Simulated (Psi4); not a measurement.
# CH3OSi (SMILES O=C[SiH2]) at USVWN5/aug-cc-pVDZ

Aim: the vertical electron affinity of CH3OSi at USVWN5/aug-cc-pVDZ, from 2 runs. 

The results are computed with Psi4 1.11.

1 further run of the same task is left out (set aside as unsound or not needed).

## Step 1: The system as given

CH3OSi has 6 atoms, charge 0, and is taken as a doublet. As SMILES, `O=C[SiH2]`. The shape is that of a GFN2-xTB optimisation.

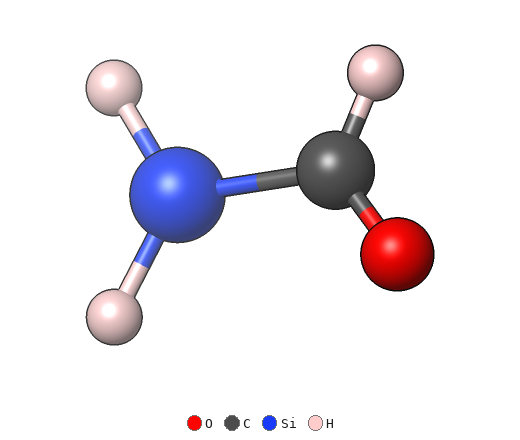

The structure, seen from a chosen angle (oxygen red, carbon dark grey, silicon blue, hydrogen pink).

## Step 2: A single-point energy at USVWN5/aug-cc-pVDZ

File ch3osi.xyz:

```xyz
6
CH3OSi
O     -0.405500    -1.673820     0.915670
C     -0.242670    -0.939410    -0.057320
Si     0.219510     0.844060     0.059210
H     -0.377500    -1.353030    -1.078150
H      0.382310     1.607150    -1.165410
H      0.423850     1.515060     1.325990
```

File ch3osi.py:

```python
import psi4

psi4.set_memory(1600000000)
psi4.set_num_threads(1)
psi4.set_output_file('output.dat', False)

with open('ch3osi.xyz') as f:
    atoms = ''.join(f.readlines()[2:])
m = psi4.geometry('0 2\n' + atoms + 'symmetry c1')

psi4.set_options({
    'basis': 'aug-cc-pVDZ',
    'reference': 'uks',
    'puream': True,
    'e_convergence': 1e-09,
    'd_convergence': 1e-08,
    'scf_type': 'pk',
    'dft_radial_points': 99,
    'dft_spherical_points': 590,
    'maxiter': 200,
})

energy_value, wavefunction = psi4.energy("scf", dft_functional={"name": "SVWN5", "x_functionals": {"LDA_X": {}}, "c_functionals": {"LDA_C_VWN": {}}}, return_wfn=True)
psi4.oeprop(wavefunction, "LOWDIN_CHARGES", "QUADRUPOLE", "WIBERG_LOWDIN_INDICES")
print(f'scf energy: {energy_value:.10f} Eh')
for k, v in sorted(psi4.core.scalar_variables().items()):
    print(f'{k:45s} {v:18.10f}')
```

Launch:

```bash
$ python ch3osi.py
```

output.dat:

```text
[...]
  Running in c1 symmetry.
[...]
  Nuclear repulsion =   89.590700312487598
[...]
  Multiplicity = 2
[...]
  Nalpha       = 16
  Nbeta        = 15
[...]
    Number of basis functions: 100
[...]
   @UKS iter   1:  -402.08601140890698   -3.79563e-02   8.26527e-03 ADIIS/DIIS
[...]
   @UKS iter  14:  -402.48529210124661   -2.44427e-12   6.27816e-09 DIIS
[...]
   @S^2 Observed:                7.527572402E-01
[...]
    Orbital Energies [Eh]
    ---------------------
    Alpha Occupied:
       1A    -65.158013     2A    -18.629412     3A     -9.869548
       4A     -5.058917     5A     -3.503695     6A     -3.498486
       7A     -3.498095     8A     -0.960985     9A     -0.584110
      10A     -0.491476    11A     -0.415157    12A     -0.383902
      13A     -0.371285    14A     -0.349547    15A     -0.217655
      16A     -0.199089
    Alpha Virtual:
      17A     -0.084243    18A     -0.034883    19A     -0.022308
      20A     -0.007014    21A      0.004100    22A      0.014123
      23A      0.025688    24A      0.030149    25A      0.052454
[...]
  @UKS Final Energy:  -402.48529210124661
   => Energetics <=
    Nuclear Repulsion Energy =             89.5907003124875985
    One-Electron Energy =                -735.0213719543480693
    Two-Electron Energy =                 276.7839325754041511
    DFT Exchange-Correlation Energy =     -33.8385530347902375
    Empirical Dispersion Energy =           0.0000000000000000
    VV10 Nonlocal Energy =                  0.0000000000000000
    Total Energy =                       -402.4852921012466140
[...]
 Multipole Moments:
 ------------------------------------------------------------------------------------
     Multipole            Electronic (a.u.)      Nuclear  (a.u.)        Total (a.u.)
 ------------------------------------------------------------------------------------
 L = 1.  Multiply by 2.5417464519 to convert [e a0] to [Debye]
 Dipole X            :         -0.3230969            0.5406274            0.2175305
 Dipole Y            :         -1.3655705            2.2775816            0.9120111
 Dipole Z            :          0.9350361           -1.5614253           -0.6263892
 Magnitude           :                                                    1.1275846
 L = 2.  Multiply by 1.3450342976 to convert [e a0^2] to [Debye ang]
 Quadrupole XX       :        -29.2787361            9.8847133          -19.3940228
 Quadrupole XY       :        -39.4404586           39.1380089           -0.3024497
[...]
```

Standard output:

```text
scf energy: -402.4852921012 Eh
CURRENT ENERGY                                   -402.4852921012
CURRENT REFERENCE ENERGY                         -402.4852921012
DD SOLVATION ENERGY                                 0.0000000000
DFT FUNCTIONAL TOTAL ENERGY                      -402.4852921012
DFT TOTAL ENERGY                                 -402.4852921012
DFT VV10 ENERGY                                     0.0000000000
DFT XC ENERGY                                     -33.8385530348
GRID ELECTRONS ALPHA                               16.0000000513
GRID ELECTRONS BETA                                15.0000000229
GRID ELECTRONS TOTAL                               31.0000000742
NUCLEAR REPULSION ENERGY                           89.5907003125
ONE-ELECTRON ENERGY                              -735.0213719543
PCM POLARIZATION ENERGY                             0.0000000000
PE ENERGY                                           0.0000000000
SCF ITERATION ENERGY                             -402.4852921012
SCF ITERATIONS                                     14.0000000000
SCF TOTAL ENERGY                                 -402.4852921012
TWO-ELECTRON ENERGY                               276.7839325754
XC GRID RADIAL POINTS                              99.0000000000
XC GRID SPHERICAL POINTS                          590.0000000000
XC GRID TOTAL POINTS                           339006.0000000000
```

Run time: 16 s. Hardware: 1 thread of Intel Xeon 6975P-C (Granite Rapids), shared host; peak memory 0.73 GiB.

## Step 3: The singlet anion: energy and forces at SVWN5/aug-cc-pVDZ

File ch3osi.py:

```python
import psi4

psi4.set_memory('1600 MB')
psi4.set_num_threads(1)
psi4.core.set_output_file('output.dat', False)

geom = psi4.geometry("""
-1 1
O     -0.76628394    -3.16306138     1.73036552
C     -0.45857984    -1.77522762    -0.10831910
Si     0.41481378     1.59504223     0.11189068
H     -0.71337161    -2.55685614    -2.03740822
H      0.72246119     3.03707334    -2.20230572
H      0.80096042     2.86304846     2.50575794
units au
symmetry c1
no_reorient
no_com
""")

options = {'basis': 'aug-cc-pVDZ', 'reference': 'rks', 'puream': True, 'e_convergence': 1e-09, 'd_convergence': 1e-08, 'scf_type': 'pk', 'dft_radial_points': 99, 'dft_spherical_points': 590}
psi4.set_options(options)

E, wfn = psi4.gradient('scf', dft_functional={"name": "SVWN5", "x_functionals": {"LDA_X": {}}, "c_functionals": {"LDA_C_VWN": {}}}, return_wfn=True)
psi4.oeprop(wfn, 'MAYER_INDICES', 'MULLIKEN_CHARGES', 'LOWDIN_CHARGES')
print('gradient / Eh bohr^-1')
print(E.np.round(6))
print(f'energy = {wfn.energy():.10f} Eh')
for k, v in sorted(psi4.core.scalar_variables().items()):
    print(f'{k:45s} {v:18.10f}')
```

Launch:

```bash
$ python ch3osi.py
```

output.dat (excerpt; [...] marks lines left out):

```text
[...]
  Running in c1 symmetry.
[...]
  Nuclear repulsion =   89.590700435700484
[...]
  Multiplicity = 1
[...]
  Nalpha       = 16
  Nbeta        = 16
[...]
    Number of basis functions: 100
[...]
   @RKS iter   1:  -401.75259870504271    2.95456e-01   1.15592e-02 ADIIS/DIIS
[...]
   @RKS iter  14:  -402.54903690185574   -2.16005e-12   3.40124e-09 DIIS
[...]
  @RKS Final Energy:  -402.54903690185574
   => Energetics <=
    Nuclear Repulsion Energy =             89.5907004357004837
    One-Electron Energy =                -741.9838818528213551
    Two-Electron Energy =                 283.8980082286943230
    DFT Exchange-Correlation Energy =     -34.0538637134291520
    Empirical Dispersion Energy =           0.0000000000000000
    VV10 Nonlocal Energy =                  0.0000000000000000
    Total Energy =                       -402.5490369018557431
[...]
 Multipole Moments:
 ------------------------------------------------------------------------------------
     Multipole            Electronic (a.u.)      Nuclear  (a.u.)        Total (a.u.)
 ------------------------------------------------------------------------------------
 L = 1.  Multiply by 2.5417464519 to convert [e a0] to [Debye]
 Dipole X            :          2.3080860           -2.2643076            0.0437783
 Dipole Y            :         10.5347382          -10.2819999            0.2527384
 Dipole Z            :        -13.7157990           13.0255231           -0.6902759
 Magnitude           :                                                    0.7363926
[...]
  -Total Gradient:
     Atom            X                  Y                   Z
    ------   -----------------  -----------------  -----------------
       1        0.006177251370     0.026602990281    -0.024010701576
       2       -0.008558519474    -0.033418164282    -0.001962997490
       3        0.006700058074     0.025448010024     0.009702347772
       4        0.001289041997     0.003304494471     0.017719846563
       5       -0.002651744550    -0.012265300396     0.017406757752
       6       -0.002954370666    -0.009666658241    -0.018843921645
[...]
  Mulliken Charges: (a.u.)
   Center  Symbol    Alpha    Beta     Spin     Total
       1     O     4.22827  4.22827  0.00000 -0.45655
       2     C     2.78495  2.78495  0.00000  0.43011
       3    SI     7.65137  7.65137  0.00000 -1.30275
[...]
```

Standard output:

```text
gradient / Eh bohr^-1
[[ 0.006177  0.026603 -0.024011]
 [-0.008559 -0.033418 -0.001963]
 [ 0.0067    0.025448  0.009702]
 [ 0.001289  0.003304  0.01772 ]
 [-0.002652 -0.012265  0.017407]
 [-0.002954 -0.009667 -0.018844]]
energy = -402.5490369019 Eh
CURRENT ENERGY                                   -402.5490369019
CURRENT REFERENCE ENERGY                         -402.5490369019
DD SOLVATION ENERGY                                 0.0000000000
DFT FUNCTIONAL TOTAL ENERGY                      -402.5490369019
DFT TOTAL ENERGY                                 -402.5490369019
DFT VV10 ENERGY                                     0.0000000000
DFT XC ENERGY                                     -34.0538637134
GRID ELECTRONS ALPHA                               16.0000054671
GRID ELECTRONS BETA                                16.0000054671
GRID ELECTRONS TOTAL                               32.0000109342
NUCLEAR REPULSION ENERGY                           89.5907004357
ONE-ELECTRON ENERGY                              -741.9838818528
PCM POLARIZATION ENERGY                             0.0000000000
PE ENERGY                                           0.0000000000
SCF ITERATION ENERGY                             -402.5490369019
SCF ITERATIONS                                     14.0000000000
SCF TOTAL ENERGY                                 -402.5490369019
TWO-ELECTRON ENERGY                               283.8980082287
XC GRID RADIAL POINTS                              99.0000000000
XC GRID SPHERICAL POINTS                          590.0000000000
XC GRID TOTAL POINTS                           339009.0000000000
```

It took 17 s on 1 thread of Intel Xeon 6975P-C (Granite Rapids), shared host; peak memory 0.73 GiB.

## Step 4: Results

At USVWN5/aug-cc-pVDZ:

| quantity | value |
| --- | --- |
| doublet CH3OSi: total energy | -402.48529 Eh |
| doublet CH3OSi: dipole moment | 2.87 D |
| doublet CH3OSi: HOMO energy (highest over α and β) | -5.42 eV |
| doublet CH3OSi: LUMO energy (lowest over α and β) | -4.55 eV |
| doublet CH3OSi: ⟨S²⟩ | 0.753 |
| singlet anion: total energy | -402.54904 Eh |
| singlet anion: HOMO energy | 0.92 eV |
| singlet anion: LUMO energy | 2.91 eV |
| singlet anion: HOMO–LUMO gap (to an unbound level, set by the basis) | 1.99 eV |
| singlet anion: largest force on an atom | 1.870 eV/Å |
| vertical electron affinity (to the singlet anion) | 1.735 eV |

**Reading.** At fixed nuclei the extra electron is bound by 1.73 eV (167 kJ/mol). The HOMO (singlet anion) lies at positive energy, 0.92 eV, as semi-local functionals often give for anions; only total energies tell whether the electron is bound.
